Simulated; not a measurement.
# Simulated scanning tunnelling microscopy of two layers of WGe₂P₄

Constant-current images of two layers of WGe₂P₄, simulated with PBE-D3(BJ), 18 × 18 k-points in the plane, at a sample bias of −0.8 V and +0.8 V. Heights count from the topmost atom.

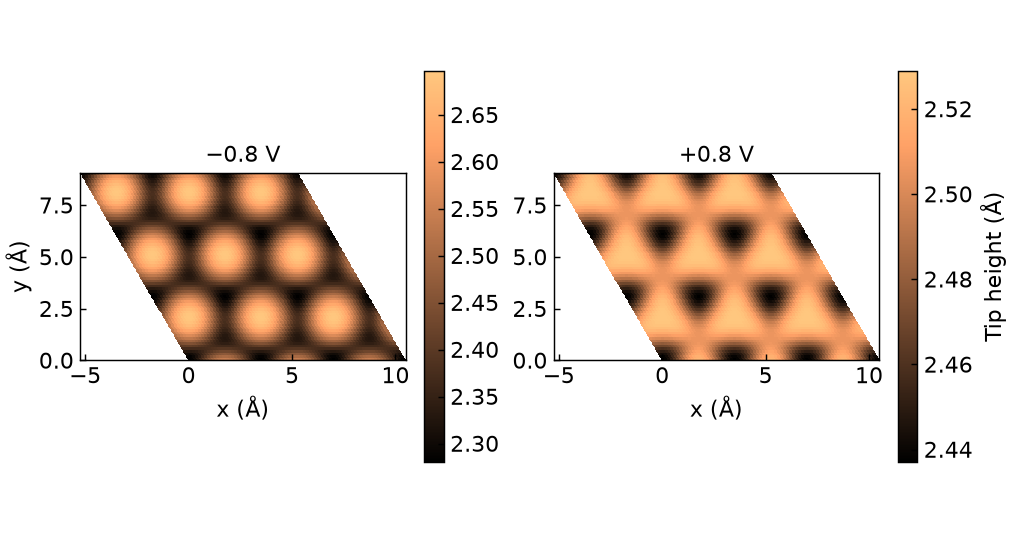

At −0.8 V, where electrons tunnel out of filled states of the sample, the tip stands highest over a P atom of the outermost layer, and its height varies by 0.42 Å. At +0.8 V, where electrons tunnel into empty states of the sample, the tip stands highest over a P atom of the outermost layer, and its height varies by 0.09 Å. Both polarities show the maximum at the same kind of site. The images rest on the density of states at the tip's centre (Tersoff–Hamann), without a real tip's shape or forces. The sheet is a model: the run doesn't tell whether it can be made.

Measured cost: 76 s on 4 threads of Arm Neoverse V1, shared host (SCF and DOS, PBE-D3(BJ), Ge2P4W, 14 atoms, k-mesh 18×18×1, cutoff 420 eV).
